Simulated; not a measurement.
# From response functions to U, by hand: NiI2 monolayer

What arithmetic lies between the response of the shell of NiI2 monolayer and its U?

Calculated with an electronic-structure code; LDA, U by linear response; plane waves, collinear spin, no spin–orbit coupling.

**1. Set-up**

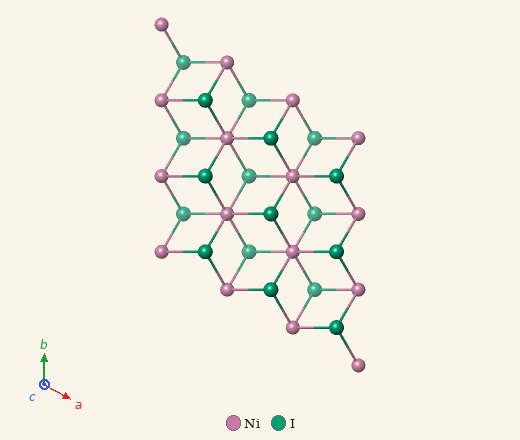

The cell as given, from above (nickel pink, iodine teal). 3×3×1 cells are drawn. Some periodic images of atoms are drawn too.

The cell holds 3 atoms: 1 Ni and 2 I. Cell: a = 3.892 Å, b = 3.892 Å, c = 18.272 Å, α = 90.0°, β = 90.0°, γ = 120.0°. It derives from NiI2. one layer cut from the bulk crystal, unrelaxed, 15 A of vacuum. Vacuum lies along c.

**2. The response run**

Contents of input.yaml:

```yaml
crystal:
  lattice:
    - [3.892000074, 0.0, 0.0]
    - [-1.946000037, 3.370570936, 0.0]
    - [0.0, 0.0, 18.272333]
  atoms:
    - { symbol: Ni, position: [0.0, 0.0, 0.5], spin: 1.7 }
    - { symbol: I, position: [0.666666667, 0.333333333, 0.589543] }
    - { symbol: I, position: [0.333333333, 0.666666667, 0.410457] }
magnetization:
  spin_polarized: true
kpoints:
  mp_grid: { grid: [6, 6, 1] }
hamiltonian:
  xc: lda
  hubbard:
    sites: [{ species: Ni, l: d, u_eff: linear-response }]
    lr: { qmesh: [2, 2, 1] }
scf:
  occupations: { method: fermi_dirac, width: 0.05 }
output:
  eigenvalues: true
```

Launch:

```sh
$ dft run input.yaml --threads 2 --pin off --max-ram 5120MiB --backend cpu --events-out ev --progress --plain --runs-dir out
```

Numbers of over 12 decimals in the logs are rounded to 6 here.

Output:

```text
Ni: projections on atomic orbitals take those of the free atom [Ne] 3s2 3p6 3d8 4s2, of charge +0.00 (hamiltonian.pseudopotentials.projection_atoms); the dataset's partial waves leave at most 1.6e-6 of an orbital's norm unspanned inside its sphere
[...]
k-point 1 ↑: bands = [... 22 lower, -2.5739, -2.2476, -1.9354, -1.6438, -0.9521, 3.4942, 4.2180, 4.7340, ... 3 higher]
  k-point 2 ↑: bands = [... 22 lower, -4.1733, -3.1486, -2.3319, -1.8759, -1.1919, 2.4648, 4.3368, 4.9062, ... 3 higher]
  k-point 6 ↓: bands = [... 22 lower, -3.7230, -2.7792, -2.7792, 0.1746, 0.1746, 2.9085, 5.2951, 5.2951, ... 3 higher]
Occupation matrices written to <dir>
[key lines of the parts left out:]
SCF converged after 29 iterations
Magnetization: 2.0000 μB (27.0000 up, 25.0000 down)
Free energy (F): -20483.251248 eV
Fermi energy:    -0.439348 eV
```

Elapsed: 1.9 min, on 2 threads of Arm Neoverse N1, shared host; peak memory 0.79 GiB.

The cell holds one Ni shell, so at each wavevector the bare response χ₀ and the screened one χ are single numbers (electrons per eV of shift):

| q (fractions) | weight | χ₀ | χ |
| --- | --- | --- | --- |
| 0 0 0 | 0.25 | -0.3985 | -0.1235 |
| 0 -0.5 0 | 0.75 | -0.8648 | -0.1353 |

**3. U from the wavevectors**

In the supercell that the mesh stands for, the matrices χ₀ and χ are diagonal in q. The on-site element of χ₀⁻¹ − χ⁻¹ is then the weighted mean of 1/χ₀(q) − 1/χ(q):

| q | 1/χ₀ | 1/χ | difference (eV) | × weight |
| --- | --- | --- | --- | --- |
| 0 0 0 | -2.509 | -8.097 | 5.588 | 1.397 |
| 0 -0.5 0 | -1.156 | -7.391 | 6.235 | 4.676 |

The sum is U = 6.07 eV.

**4. Outcome**

| Item | Value |
| --- | --- |
| U by hand | 6.07 eV |
| the program's plain matrix element | 6.07 eV |
| the U that it reports | 6.16 eV |

What this shows: The hand sum gives 6.07 eV against the program's plain element of 6.07 eV; it reports 6.16 eV, after a correction for the finite mesh. The point q = 0 alone, where all images are shifted together, would give 5.59 eV. Inverting the averaged responses instead, 1/⟨χ₀⟩ − 1/⟨χ⟩ = 6.22 eV, leaves out how a shift on one site moves its neighbours. U belongs to the state on which the response was measured and to the projectors (the default); the state printed in the log is the closing SCF at the computed U.

[Logs and program files are shortened in this print: banners, set-up blocks, solver, clock and traceback lines can be left out without a mark of their own.]

[Logs are printed without paths, hosts, clocks, repeated set-up lines and the standing remarks that a program may print on its own settings, such as how far it seeks lower states.]

[Hosts, paths, dates, database ids (printed as entryN), source tags and the programs' standing remarks are cut or masked in the printed files.]

[Where a cell is said to come from a database of computed structures, the database is the Materials Project.]
